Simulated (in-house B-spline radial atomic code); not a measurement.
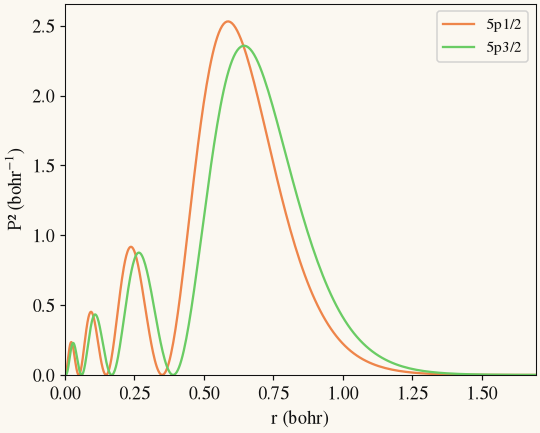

The Am³⁰⁺ ion; electrons: [Kr] 4d10 4f14 5s2 5p3 (5p1/2: 2, 5p3/2: 1). Computed with an in-house B-spline radial code: Dirac-Hartree-Fock, average of configuration, Fermi nucleus, basis-set limit.

```
Z = 95
electrons = 65.0
configuration = 1s2 2s2 2p6 3s2 3p6 3d10 4s2 4p6 4d10 4f14 5s2 5p-2 5p+1
hamiltonian = dirac
method = hf
spin_polarised = False
nucleus = fermi
rms_radius = 5.9048
mass_number = 243
atomic_mass = 243.061379889
speed_of_light = 137.035999084
```

The plot shows the radial probability densities P² (large components) of 5p3/2 and 5p1/2.

**What does the plot show?**

5p1/2: outer maximum at 0.587 bohr, ⟨r⟩ = 0.599 bohr, 3 nodes, eigenvalue −1047 eV; 5p3/2: outer maximum at 0.644 bohr, ⟨r⟩ = 0.652 bohr, 3 nodes, eigenvalue −960.4 eV.

Run time: the calculation behind this took 0.6 s of wall time on one thread (processor not recorded).
